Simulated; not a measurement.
# States layer by layer in 1T-SnS₂ monolayer

The density of states of 1T-SnS₂ monolayer, projected onto the atoms of each layer (r²SCAN-D4, 18 × 18 k-points in the plane). Symbols along the top name the layers, the dashed line is the valence edge. The brightest or darkest 1 % of values share one colour.

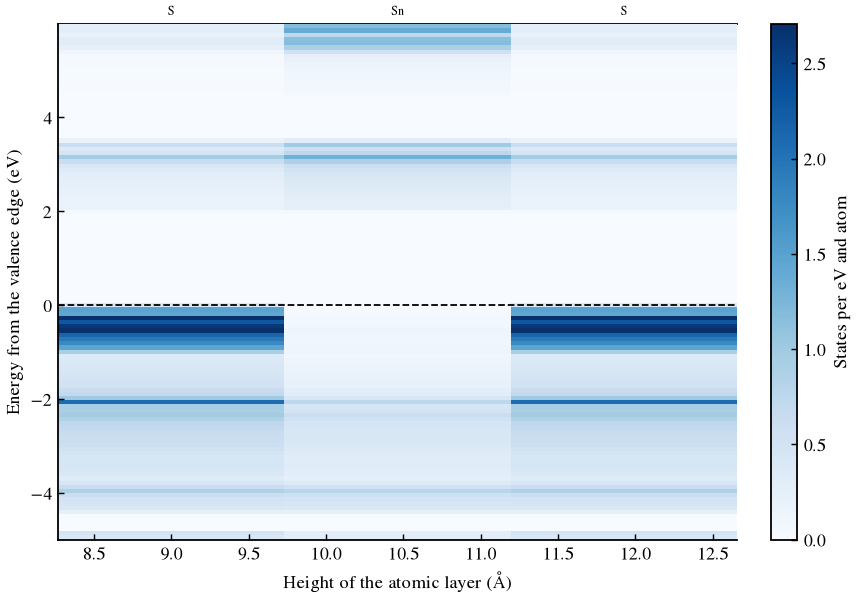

On this mesh of k-points the gap is 1.97 eV, and no layer has states in it. In the top 1 eV of the valence band the S layers at 9.0 and 11.9 Å have the most states per atom (1.99 per eV), in the lowest 1 eV of the conduction band the Sn layer at 10.5 Å (0.35). Spin–orbit coupling is left out.

Values given without a source come from calculations.

The run (SCF, bands and DOS, r2SCAN-D4, SnS2, 3 atoms, k-mesh 18×18×1, cutoff 500 eV) took 20 s on 4 threads of Arm Neoverse V2, shared host.
